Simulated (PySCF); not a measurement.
Geometry relaxation, with input and output: C3H9In

System: C3H9In (InH2(nPr)).
Method: PBE0-D3(BJ)/def2-SVP geometry optimisation, gas phase (PySCF 2.14.0).

It belongs to a series of runs on one base structure; here: one ligand: H to nPr.

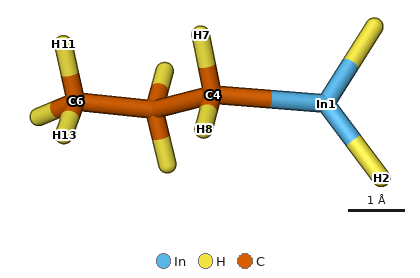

**Figure 1.** The starting structure (stick view, seen at a tilt; atoms are numbered from 1 in the order of the input). Sticks mark near contacts. Bond lengths as drawn: C–C 1.50 to 1.58 Å, C–H 1.03 to 1.16 Å, C–In 2.15 Å and H–In 1.68 to 1.87 Å.

Input:
```
{"job": {"xc": "PBE0", "basis": "def2-SVP", "d3": "d3bj", "grid": 1, "maxiter": 30, "shake": 0.03, "kind": "geom"}, "charge": 0, "multiplicity": 1}
In     1.293930     2.007190     0.786070
H      2.958920     2.222920     0.795050
H      0.428580     3.659760     0.697060
C      0.214260     0.150380     0.757360
C     -0.209540    -0.329590    -0.687770
C     -0.981670    -1.614720    -0.665710
H     -0.783670     0.266630     1.335590
H      0.772400    -0.591860     1.260960
H      0.724550    -0.419820    -1.163440
H     -0.808360     0.447650    -1.134840
H     -1.940290    -1.529990    -0.100930
H     -1.165280    -1.942130    -1.657620
H     -0.473200    -2.378540    -0.199590
```

The first line tells a small driver script what to run in PySCF; the rest is the geometry in Å.

Launch command:
```bash
OMP_NUM_THREADS=1 python <driver script> task.json out
```

Output:
```
step   0  E = -309.57495937  max force = 0.064334
step   1  E = -309.59384087  max force = 0.016323
step   2  E = -309.59451140  max force = 0.003525
step   3  E = -309.59461841  max force = 0.000876
step   4  E = -309.59463814  max force = 0.000400
step   5  E = -309.59465285  max force = 0.000378
optimisation converged
```

Trajectory as extended XYZ (Å, eV, eV/Å), 6 frames, from step=0 to step=5:
```
13
Properties=species:S:1:pos:R:3:forces:R:3 step=0 energy=-8423.96372
In    1.2939    2.0072    0.7861   -1.0873   1.2792  -0.1244
H     2.9589    2.2229    0.7951    0.8160  -0.0666   0.0430
H     0.4286    3.6598    0.6971    0.3442  -0.9990   0.0651
C     0.2143    0.1504    0.7574   -3.3082   0.8862  -0.6789
C    -0.2095   -0.3296   -0.6878   -0.1088   0.4912   2.9040
C    -0.9817   -1.6147   -0.6657   -1.5480   1.8520   0.2141
H    -0.7837    0.2666    1.3356    1.4729   0.0108  -0.4649
H     0.7724   -0.5919    1.2610    0.9232  -1.2837   0.7073
H     0.7246   -0.4198   -1.1634    1.3337  -0.3638  -1.6115
H    -0.8084    0.4476   -1.1348   -0.2385   0.6057  -0.5902
H    -1.9403   -1.5300   -0.1009    0.2844   0.1701  -0.4368
H    -1.1653   -1.9421   -1.6576   -0.5831  -0.4664  -1.4058
H    -0.4732   -2.3785   -0.1996    1.6995  -2.1156   1.3790
13
Properties=species:S:1:pos:R:3:forces:R:3 step=1 energy=-8424.47751
In    1.2611    2.0593    0.7786    0.2817  -0.0735   0.0013
H     3.0114    2.1724    0.8169   -0.1649  -0.0637   0.0032
H     0.3584    3.5229    0.7144   -0.1285   0.2480  -0.0128
C     0.1737    0.1821    0.7542   -0.2057  -0.3156  -0.3832
C    -0.1963   -0.3033   -0.6731    0.3012   0.2105   0.8394
C    -0.9755   -1.6046   -0.6505   -0.0939  -0.1017  -0.0595
H    -0.7536    0.3162    1.3379    0.0285   0.0480   0.0225
H     0.7590   -0.5954    1.2713    0.0469  -0.0056  -0.0018
H     0.7321   -0.4407   -1.2519   -0.0506   0.0529  -0.1713
H    -0.7940    0.4810   -1.1636    0.0210  -0.0098  -0.2121
H    -1.9198   -1.4833   -0.0969   -0.0480  -0.0085  -0.0342
H    -1.2148   -1.9528   -1.6686   -0.0395  -0.0078   0.0317
H    -0.4112   -2.4058   -0.1466    0.0517   0.0266  -0.0231
13
Properties=species:S:1:pos:R:3:forces:R:3 step=2 energy=-8424.49576
In    1.2617    2.0643    0.7746   -0.0748   0.1210   0.0025
H     3.0007    2.1376    0.8145   -0.0193  -0.0086   0.0011
H     0.3478    3.5610    0.7090    0.0871  -0.1028  -0.0004
C     0.1718    0.1776    0.7559    0.0308  -0.1417  -0.0917
C    -0.1906   -0.3005   -0.6560    0.0512   0.0548   0.1813
C    -0.9753   -1.6047   -0.6488    0.0129  -0.1041  -0.0320
H    -0.7483    0.3174    1.3456   -0.0392   0.0204   0.0410
H     0.7641   -0.5989    1.2713    0.0092   0.0687  -0.0070
H     0.7281   -0.4367   -1.2555   -0.0464   0.0290  -0.0256
H    -0.7859    0.4763   -1.1676    0.0246  -0.0147  -0.0769
H    -1.9239   -1.4907   -0.1005   -0.0118   0.0005   0.0070
H    -1.2165   -1.9473   -1.6694    0.0134   0.0212   0.0465
H    -0.4030   -2.4074   -0.1509   -0.0376   0.0561  -0.0457
13
Properties=species:S:1:pos:R:3:forces:R:3 step=3 energy=-8424.49867
In    1.2572    2.0674    0.7730   -0.0451  -0.0086   0.0025
H     2.9926    2.1306    0.8123    0.0351  -0.0099   0.0035
H     0.3626    3.5595    0.7017    0.0012   0.0177  -0.0048
C     0.1688    0.1774    0.7595    0.0141  -0.0190   0.0309
C    -0.1920   -0.2987   -0.6472   -0.0393  -0.0175  -0.0415
C    -0.9746   -1.6065   -0.6498    0.0153  -0.0318   0.0033
H    -0.7497    0.3185    1.3546    0.0050  -0.0034   0.0015
H     0.7688   -0.5911    1.2762    0.0054   0.0327  -0.0057
H     0.7221   -0.4302   -1.2544   -0.0003   0.0044   0.0108
H    -0.7869    0.4721   -1.1700    0.0123   0.0038  -0.0016
H    -1.9256   -1.4996   -0.1033    0.0088   0.0026   0.0090
H    -1.2128   -1.9420   -1.6721    0.0092   0.0129   0.0066
H    -0.3999   -2.4094   -0.1584   -0.0217   0.0162  -0.0145
13
Properties=species:S:1:pos:R:3:forces:R:3 step=4 energy=-8424.49921
In    1.2548    2.0682    0.7724   -0.0147   0.0032  -0.0013
H     2.9933    2.1234    0.8134    0.0050  -0.0071   0.0036
H     0.3667    3.5648    0.6961    0.0054   0.0079  -0.0033
C     0.1674    0.1779    0.7612   -0.0091   0.0018   0.0094
C    -0.1942   -0.2989   -0.6459   -0.0183  -0.0123  -0.0206
C    -0.9742   -1.6082   -0.6505    0.0028   0.0033   0.0051
H    -0.7501    0.3179    1.3583    0.0051  -0.0066  -0.0023
H     0.7715   -0.5860    1.2784    0.0096   0.0058  -0.0046
H     0.7199   -0.4275   -1.2532    0.0083  -0.0013   0.0078
H    -0.7893    0.4716   -1.1690    0.0040   0.0024   0.0071
H    -1.9244   -1.5038   -0.1024    0.0038  -0.0001   0.0041
H    -1.2118   -1.9397   -1.6738   -0.0014   0.0032  -0.0038
H    -0.3991   -2.4117   -0.1627   -0.0006  -0.0001  -0.0012
13
Properties=species:S:1:pos:R:3:forces:R:3 step=5 energy=-8424.49961
In    1.2517    2.0696    0.7711    0.0028   0.0048  -0.0019
H     2.9919    2.1132    0.8176   -0.0074  -0.0036   0.0033
H     0.3754    3.5729    0.6877    0.0037   0.0001  -0.0027
C     0.1650    0.1786    0.7620   -0.0093   0.0184   0.0014
C    -0.1970   -0.2988   -0.6450    0.0029   0.0002  -0.0068
C    -0.9735   -1.6099   -0.6506   -0.0046   0.0194  -0.0006
H    -0.7515    0.3155    1.3609    0.0001  -0.0070   0.0017
H     0.7747   -0.5810    1.2782    0.0077  -0.0101  -0.0007
H     0.7178   -0.4239   -1.2520    0.0050  -0.0059   0.0024
H    -0.7930    0.4717   -1.1667   -0.0037  -0.0015   0.0033
H    -1.9220   -1.5089   -0.0989   -0.0006  -0.0015   0.0000
H    -1.2130   -1.9374   -1.6746   -0.0072  -0.0042  -0.0044
H    -0.3958   -2.4136   -0.1674    0.0105  -0.0093   0.0048
```

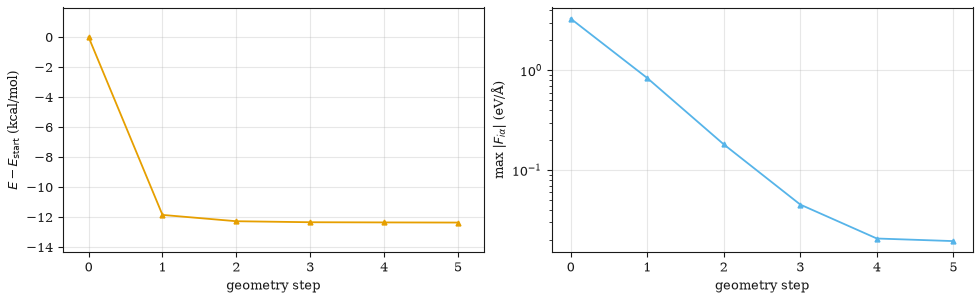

**Figure 2.** Progress of the relaxation, step by step (steps are counted from 0).

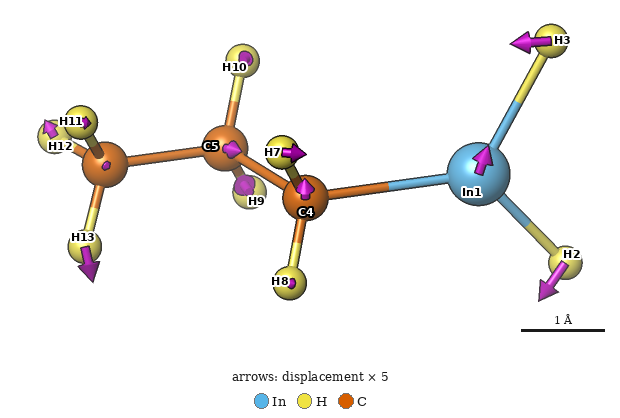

**Figure 3.** The starting structure with the displacements as pink arrows, magnified 5 times (ball-and-stick view, seen at a tilt). The two geometries are laid on each other by the best rigid fit. The energy falls by 12.4 kcal/mol in 5 geometry steps. The largest force component goes from 3.3 to 0.019 eV/Å. The largest move after the best rigid fit is that of H2, 0.12 Å. Largest moves by element: H 0.12 Å, In 0.08 Å, C 0.06 Å. Among the contacts that change: In1–H3 1.868 → 1.742 Å, C6–H13 1.029 → 1.101 Å, In1–H2 1.679 → 1.741 Å, C4–H7 1.159 → 1.103 Å. Among the angles that change: H2–In1–H3 110.2° → 118.8°, C4–C5–H9 101.6° → 110.2°, H2–In1–C4 127.6° → 121.3°. (Atoms are counted from 1 in the order of the input.)

Results in brief:

- outcome: converged
- total energy: −309.594653 hartree
- dipole moment: 0.80 D
- point group: C1
- hardware: 1 CPU thread, shared host
- wall time: 28 s
- peak memory: 0.45 GiB

Hardware: one thread of Arm Neoverse V2. The machine was shared with other jobs.
